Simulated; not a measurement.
# Energy of CuO along an even scaling of the cell

System: CuO (P-6m2, 2 atoms in the cell).
Method: Kohn-Sham DFT of a periodic cell, PBE, built-in PAW earlier set, no spin polarisation.

The 6 runs differ only in the geometry, by an even scaling of the cell at fixed fractional positions. The structure was built on a prototype by a generator; it need not be a known phase.

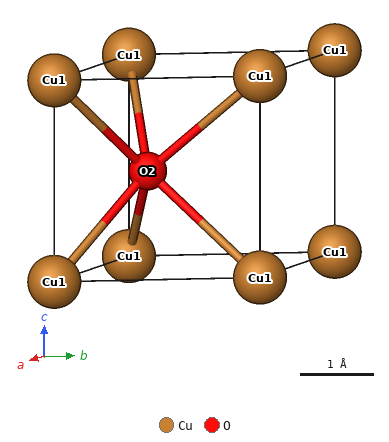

Figure 1. The structure of run 4 (ball-and-stick view of the cell of the calculation, seen slightly off an axis; atoms are numbered from 1 in the order of the input).

### Input of run 4
```yaml
crystal:
  lattice:
    - [2.8551092674, 0.0, 0.0]
    - [-1.4275546287, 2.4725971575, 0.0]
    - [0.0, 0.0, 2.786445187]
  atoms:
    - { symbol: Cu, position: [0.0, 0.0, 0.0] }
    - { symbol: O, position: [0.6666666667, 0.3333333333, 0.5] }
hamiltonian:
  xc: pbe
  pseudopotentials: { kind: paw, level: accurate }
kpoints:
  mp_grid: { grid: [11, 11, 10] }
scf:
  occupations: { method: fermi_dirac, width: 0.05 }
output:
  forces: true
  stress: true
  eigenvalues: true
```

Command:
```bash
dft run input.yaml --threads 2 --pin off --max-ram 5632MiB --backend cpu --events-out ev --progress --plain --runs-dir out
```

Run 2 differs from it as follows:
```diff
-    - [2.8551092674, 0.0, 0.0]
-    - [-1.4275546287, 2.4725971575, 0.0]
-    - [0.0, 0.0, 2.786445187]
+    - [2.7979916932, 0.0, 0.0]
+    - [-1.3989958417, 2.4231318872, 0.0]
+    - [0.0, 0.0, 2.7307012645]
```

### Results, with one run withheld

| run | volume per atom (Å³) | free energy per atom, from the lowest run given (meV) | pressure (GPa) |
| --- | --- | --- | --- |
| 1 | 9.064 | 18.57 | 11.49 |
| 2 | 9.257 | ? | ? |
| 3 | 9.643 | 0.00 | −0.51 |
| 4 | 9.836 | 2.56 | −3.67 |
| 5 | 10.028 | 8.70 | −6.49 |
| 6 | 10.221 | 18.05 | −8.99 |

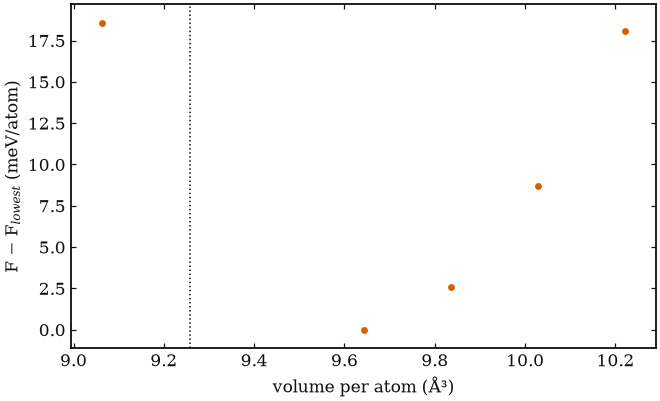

Figure 2. Free energy per atom of the runs given; the dotted line marks run 2.

Fit the runs given and predict run 2.

A cubic polynomial in V^(−2/3) (the Birch–Murnaghan form), fitted to the 5 runs given, misses them by at most 0.01 meV per atom. With x = V^(−2/3) − 0.21919 Å⁻², it reads F = 0.8771 − 929.72 x + 2.3191e+05 x² + 4.0474e+05 x³ (meV per atom). At run 2 it gives 7.47 meV per atom, and the run itself gives 7.48. The slope of the fit gives a pressure −dF/dV of 7.02 GPa there, and the run prints 7.02 GPa. The fit has its minimum at 9.613 Å³ per atom, where V d²F/dV² gives 170 GPa. Cell shape and fractional positions are held, so this is the stiffness under even scaling; the relaxed bulk modulus wasn't computed.

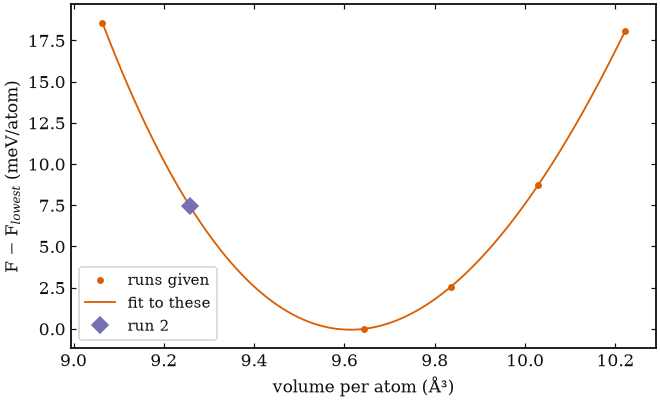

Figure 3. The fit and the withheld run.

### Output, shortened to warnings, some set-up lines, iterations and results (run 2)
```
Basis set: ecut = 1050 eV, 1461 PW (Γ), exchange–correlation on 60×60×60 points (8 copies of the dense FFT grid, shifted against one another)
Symmetry: 12 space group operations
k-points: 96 of 1210 (time reversal used)
Initial density: superposition of atomic densities (chi_scale 0.1, normalization cell, long waves kept (reshape's long-wave potential 0.00 eV rms))
[...]
SCF iter   1: F=—  HF=-7190.539050 eV  |F-HF|=—  |Δ(HF+E_count)|=         —  Δρ=7.47e-2  dr2=5.03e-1  ethr=3.10e-3  ⟨swp⟩=5.2  Hψ=8327  notcnv=0
SCF iter   2: F=—  HF=-7190.494796 eV  |F-HF|=—  |Δ(HF+E_count)|=   4.43e-2  Δρ=3.82e-2  dr2=1.20e-1  ethr=2.01e-3  ⟨swp⟩=2.0  Hψ=2787  notcnv=0
SCF iter   3: F=—  HF=-7190.488524 eV  |F-HF|=—  |Δ(HF+E_count)|=   6.27e-3  Δρ=8.49e-3  dr2=5.80e-3  ethr=4.78e-4  ⟨swp⟩=2.8  Hψ=2527  notcnv=0
SCF iter   4: F=—  HF=-7190.487258 eV  |F-HF|=—  |Δ(HF+E_count)|=   1.27e-3  Δρ=1.15e-3  dr2=5.22e-5  ethr=2.32e-5  ⟨swp⟩=2.7  Hψ=3351  notcnv=0
SCF iter   5: F=—  HF=-7190.487329 eV  |F-HF|=—  |Δ(HF+E_count)|=   7.11e-5  Δρ=1.52e-4  dr2=1.03e-6  ethr=2.09e-7  ⟨swp⟩=2.0  Hψ=2568  notcnv=0
SCF iter   6: F=-7190.487330 eV  HF=-7190.487330 eV  |F-HF|=2.91e-8  |Δ(HF+E_count)|=   1.31e-6  Δρ=2.07e-5  dr2=2.15e-8  ethr=4.00e-10  ⟨swp⟩=6.7  Hψ=7798  notcnv=0
SCF 1 converged in 6 iterations: F = -7190.487330 eV  dr2 = 2.15e-8
SCF converged after 6 iterations
Free energy (F): -7190.487330 eV
Harris-Foulkes:  -7190.487330 eV  (|F-HF|=2.91e-8)
Internal energy: -7190.464353 eV  (E = F + TS)
E sigma→0 (E₀):  -7190.475842 eV
Entropy (-TS):   -0.022977 eV (-11.488 meV/atom)
Fermi energy:    13.670224 eV
--- Per-component energies (eV) ---
  E_band       = -380.381212
  E_kinetic    = 804.145082
  E_local      = -4999.011745  (includes V_loc(G=0)·N_el)
  E_nonlocal   = 523.813257
  E_hartree    = 1813.732499
  E_xc         = -226.578468
  E_vxc        = -284.625018  (∫ρ·V_xc dr)
  E_paw        = -1577.024553  (= ΣΔE_a, less E_core_relax)
  E_vpaw       = -52.161639  (= ΣTr[D̂ρ^β], less what the cores' own moments, if any, meet on the grid)
  E_core_relax = -0.000009  (the energy of the cores' relaxation)
  E_aug_tail   = 0.000172  (compensation charges beyond the density's cutoff)
  E_ewald      = -3529.540588
  E_smearing   = -0.022977  (= −TS)
  E_closure    = -0.000000  (closes the sum)
  Σ components = -7190.487330   (vs F -7190.487330, Δ=0.00e0)
--- Forces (eV/Å), atoms counted from 1 ---
  atom   1  Cu    -0.00000000    -0.00000000     0.00000000
  atom   2  O     -0.00000000    -0.00000000     0.00000000
  max |Σ_I F_I| component: 1.30e-16 eV/Å
--- Stress (GPa, compression-positive) ---
       10.003959       0.000000       0.000000
        0.000000      10.003959       0.000000
        0.000000       0.000000       1.046007
  P = ⅓ Tr σ = 7.0180 GPa (70.180 kbar)
```

Notes: The run has no spin polarisation, so a magnetic state may lie lower.

Cost: 6 timed runs behind this (PBE single point; inputs of 2 atoms) needed 6.5 to 7.4 s of wall time each (median 6.9 s), on 2 threads of Arm Neoverse V1. The hosts were shared, so the times are rough. The program was a development build.
